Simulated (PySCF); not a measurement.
# SiPNH₆: excited-state calculation

- system: SiPNH₆, SMILES N[SiH2]P
- method: TDA PBE0/Sadlej pVTZ, vertical, gas phase, core orbitals frozen in the response (PySCF 2.14.0)

The run did not end well. The geometry comes from this level: GFN2-xTB.

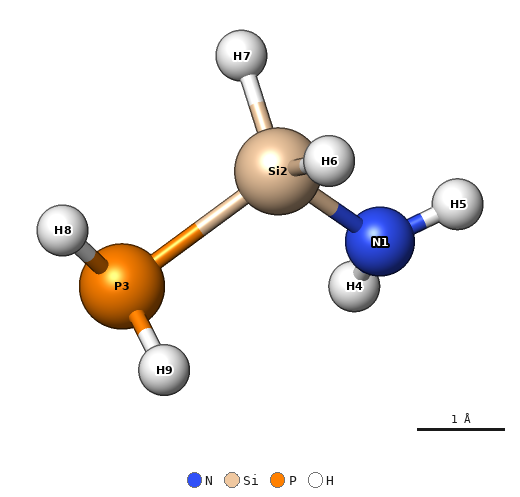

The structure (ball-and-stick view, seen at a tilt; atoms are numbered from 1 in the order of the input).

**Input file**
```
{"job": {"kind": "uv", "xc": "PBE0", "basis": "Sadlej pVTZ", "nstates": 12, "ntriplets": 0, "tda": true, "max_iter": 1, "scf": {"max_cycle": 56}}, "charge": 0, "multiplicity": 1}
N     -1.369051     0.724902    -0.078214
Si    -0.227766    -0.461828     0.416307
P      1.551859    -0.060759    -0.885644
H     -1.394042     1.015536    -1.042536
H     -2.296929     0.719303     0.310930
H     -0.013359    -0.240271     1.848769
H     -0.599744    -1.869889     0.200785
H      2.398574    -0.884830    -0.170044
H      1.964020     1.063830    -0.198294
```

The first line tells a small driver script what to run in PySCF; the rest is the geometry in Å.

Hardware: 1 CPU thread, shared host.

Launched with:
```bash
OMP_NUM_THREADS=1 python <driver script> task.json out
```

**What the program printed**
```
final grid: 67080 points
cycle   1  E = -688.8861248623  dE =  5.924e-02  |g| = 4.124e-01  |ddm| = 5.409e+00
cycle   2  E = -688.8509211020  dE =  3.520e-02  |g| = 5.611e-01  |ddm| = 1.044e+00
cycle   3  E = -688.9216395135  dE = -7.072e-02  |g| = 4.622e-02  |ddm| = 5.927e-01
cycle   4  E = -688.9221682034  dE = -5.287e-04  |g| = 1.330e-02  |ddm| = 9.332e-02
cycle   5  E = -688.9222208033  dE = -5.260e-05  |g| = 2.761e-03  |ddm| = 2.484e-02
cycle   6  E = -688.9222232052  dE = -2.402e-06  |g| = 6.552e-04  |ddm| = 5.668e-03
cycle   7  E = -688.9222233575  dE = -1.523e-07  |g| = 1.271e-04  |ddm| = 1.580e-03
cycle   8  E = -688.9222233631  dE = -5.570e-09  |g| = 2.962e-05  |ddm| = 3.521e-04
cycle   9  E = -688.9222233634  dE = -3.420e-10  |g| = 7.388e-06  |ddm| = 8.344e-05
converged SCF energy = -688.9222233634

Static polarisability (au): isotropic 65.734, principal 57.835 61.943 77.423

Singlet excitations
state   eV       nm        f      main configurations
  1   5.8812    210.8   0.01735   H->L 0.57, H-1->L 0.41
  2   6.2823    197.4   0.02660   H-1->L 0.47, H->L 0.33, H->L+1 0.13
  3   6.3640    194.8   0.11097   H->L+1 0.75, H-1->L+1 0.09
  4   6.5636    188.9   0.01135   H-1->L+1 0.84
  5   6.7982    182.4   0.02901   H->L+2 0.62, H-1->L+2 0.15, H->L+3 0.14
  6   6.8323    181.5   0.04284   H->L+3 0.74, H->L+2 0.08
  7   6.9755    177.7   0.07185   H-1->L+2 0.66, H->L+2 0.19
  8   7.0506    175.8   0.08821   H-1->L+3 0.82
  9   7.1942    172.3   0.02701   H->L+4 0.91
 10   7.2049    172.1   0.04422   H->L+5 0.49, H-1->L+5 0.39
 11   7.3438    168.8   0.03392   H-1->L+4 0.87
 12   7.4341    166.8   0.02055   H->L+6 0.55, H-1->L+5 0.12, H->L+7 0.10
```

**What the run reported**

- outcome: not converged
- total energy: −688.922223 hartree
- HOMO: −7.38 eV
- LUMO: −0.34 eV
- dipole moment: 1.05 D
- mean polarisability: 65.73 a.u.
- lowest excitation: 5.88 eV
- wall time: 5.4 s
- peak memory: 0.56 GiB

**What went wrong**

Some settings of this run were drawn to be unusual or wrong. The run did not converge. At least one of its steps failed, so the values that rest on that step are not results. Checks after the run noted: response equations did not converge.

Hardware used: one thread of Arm Neoverse V1. The machine was shared with other jobs.
